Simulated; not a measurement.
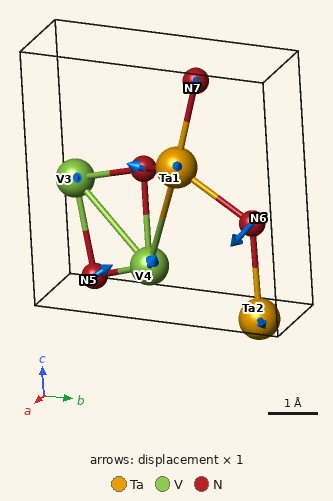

A relaxation of a crystal of TaVN2 (a generated structure, set up in P1) (coarse preliminary run). The starting structure is drawn; blue arrows show the displacements (the part carried along by the change of the cell is left out), at their true length.

The picture is a ball-and-stick view of the cell of the calculation, seen slightly off an axis.

These are results of DFT PBE, scalar-relativistic, plane waves, PAW, not measurements. Set-up: plane-wave cutoff 420 eV; k-point mesh 6 × 4 × 4; occupations gaussian; smearing width 0.1 eV; no spin polarisation; cell and atoms relaxed; force threshold 0.04 eV/Å; at most 70 steps.

> Atoms of which element are displaced furthest, and by how much?

Nitrogen: up to 0.73 Å, against 0.42 Å for vanadium.

> What happened in the run?

The atom that moves furthest relative to the cell is an N atom (0.73 Å along [1 −2 −2]). Largest moves by element: N 0.73 Å, V 0.42 Å, Ta 0.26 Å. Cell: a 3.243 → 3.034 Å (−6.4 %), b 5.620 → 5.187 Å (−7.7 %), c 5.813 → 6.312 Å (+8.6 %), α 87.9° → 88.6°, β 76.3° → 76.1°, γ 76.1° → 73.0°. Volume −7.8 %. Among the contacts that change: N–V 3.453 → 2.350 Å, N–V 3.274 → 2.348 Å, N–V 2.807 → 2.014 Å, N–V 2.599 → 1.972 Å. New bonds form, among them: N–V (2.60 → 1.97 Å), N–V (2.81 → 2.01 Å). Bond angles that change, for instance: Ta–N–Ta 126.7° → 174.0°, V–N–V 114.6° → 87.7°, Ta–N–V 123.1° → 96.6°. The space group (tolerance 0.01 Å) goes from P1 (No. 1) to Cm (No. 8). Over 12 accepted moves (17 points after the start) the energy falls by 262 meV per atom. Largest force component: 1.7 eV/Å at the start, 0.026 eV/Å at the end. The pressure goes from 3.18 to −0.03 GPa. The line search rejected the trial steps at points 3, 9, 11 of the run. At 2 points the geometry stayed and the basis and grid were re-selected for the new cell (energy shift of 1.0 meV per atom at most each time).

The PBE cell relaxation behind this (8 atoms in its input) needed 7 min of wall time on one thread of Arm Neoverse V2, with a peak memory of 0.46 GiB. The command was `dft run input.yaml --threads 1 --pin off --max-ram 2560MiB --backend cpu --events-out ev --progress --plain --runs-dir out`. The host was shared, and the program was a development build.
